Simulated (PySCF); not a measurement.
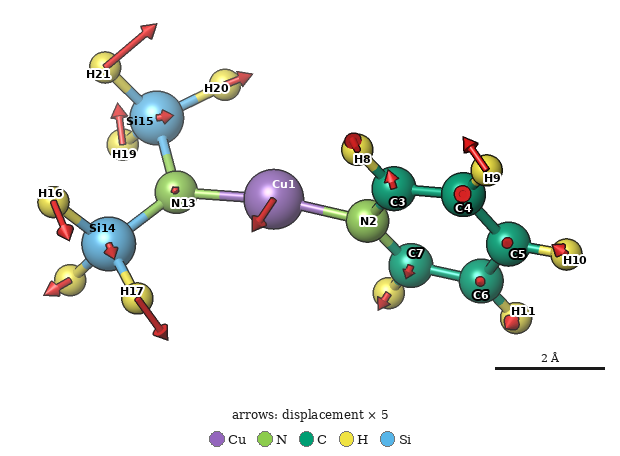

A relaxation of C5H11CuN2Si2. The starting structure is drawn; red arrows show the displacements, magnified 5 times. The two geometries are superimposed by the best rigid fit.

A ball-and-stick model, seen at a tilt.

The start comes from GFN2-xTB. Its atoms were then displaced at random by about 0.03 Å.

Level of theory: PBE0-D3(BJ)/def2-SVP geometry optimisation, gas phase in PySCF 2.14.0, density-fitted response routines. 

> Which element moves most?

Hydrogen: up to 0.27 Å, against 0.16 Å for copper.

> What happened in the run?

After 10 geometry steps the energy has fallen by 23.9 kcal/mol. The largest move after the best rigid fit is that of an H atom, 0.27 Å. By element the largest moves are H 0.27 Å, Cu 0.16 Å, C 0.10 Å, Si 0.07 Å, N 0.03 Å. Among the contacts that change: C–C 1.470 → 1.392 Å, C–H 1.166 → 1.092 Å, C–H 1.024 → 1.091 Å, Cu–N 1.907 → 1.842 Å. Among the angles between lasting bonds that change: C–C–H 132.4° → 119.7°, C–C–H 110.9° → 121.1°, C–C–C 109.9° → 118.9°.

Cost: the PBE0-D3(BJ)/def2-SVP geometry optimisation behind this (21 atoms in its input) took 2.6 min (wall time) on 2 threads of Intel Xeon 6975P-C, with a peak memory of 1.3 GiB. The host was shared with other jobs.
